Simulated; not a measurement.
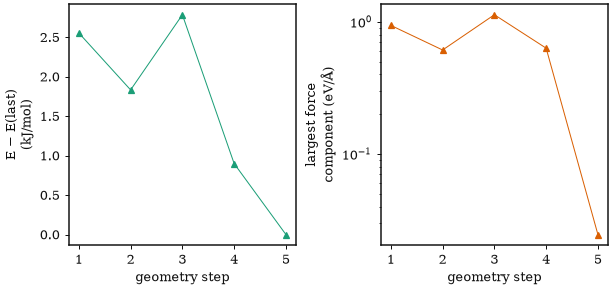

History of a geometry optimisation.

```
crystal:
  periodic: [false, false, false]
  atoms:
    - {symbol: Cl, position_ang: [0.046100, 0.581100, -1.446300]}
    - {symbol: H, position_ang: [0.275400, -0.664000, -1.629900]}
    - {symbol: Br, position_ang: [-0.126600, -0.141700, 2.218800]}
    - {symbol: H, position_ang: [-0.194900, 0.224700, 0.857500]}
basis:
  gaussian: {orbitals: def2-SVP}
hamiltonian: {xc: pbe, dispersion: d4}
relax: {f_tol: 0.03, max_steps: 250}
```

Command:
```bash
dft run in.yaml --threads 2 --pin off --events-out ev --progress --plain --max-ram 5222MiB
```

Question: How did it end, and what did it gain?

Answer: The optimisation met its thresholds at geometry 5, counting the start as the first. The energy fell by about 2.6 kJ/mol from the first step to the last, with a rise at step 3. The largest force on an atom goes from about 0.94 eV/Å at the start to 0.025 eV/Å at the end.

The run behind this (4 atoms in its input) needed 2.3 s of wall time on 2 threads of Intel Xeon Platinum 8559C. The host was shared with other jobs. The program was a development build.
